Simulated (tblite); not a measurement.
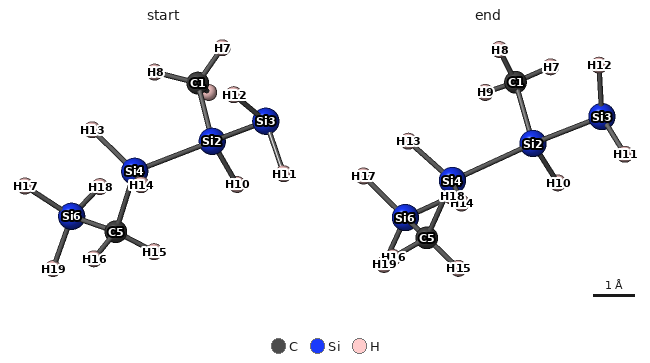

The structure of C₂H₁₃Si₄ (multiplicity 2) before (left) and after (right) a relaxation, at one scale.

A ball-and-stick model, seen from a free direction.

Theory: tblite 0.8.0, GFN2-xTB geometry optimisation, gas phase. 

Describe what moved and what it gained.

Answer. The atom that moves furthest after the best rigid fit is H12 (1.32 Å). By element the largest moves are H 1.32 Å, C 0.38 Å, Si 0.35 Å. Among the contacts that change: Si2–Si4 2.216 → 2.333 Å, C1–Si2 1.848 → 1.910 Å, Si2–Si3 2.230 → 2.284 Å, C5–Si6 1.862 → 1.897 Å. Bond angles that change, for instance: Si3–Si2–Si4 107.8° → 123.6°, Si2–Si3–H11 105.9° → 120.2°, Si2–Si3–H12 108.8° → 120.8°. Among other motions, groups turn about C1–Si2 by about 55°, Si2–Si3 by about 30°, Si4–C5 by about 25°. The energy falls by 58.8 kJ/mol in 179 geometry steps.

Time and hardware: the GFN2-xTB geometry optimisation behind this (19 atoms in its input) needed 2.2 s of wall time on one thread of Intel Xeon Platinum 8488C, with a peak memory of 0.18 GiB. The host was shared with other jobs, which can slow a run.
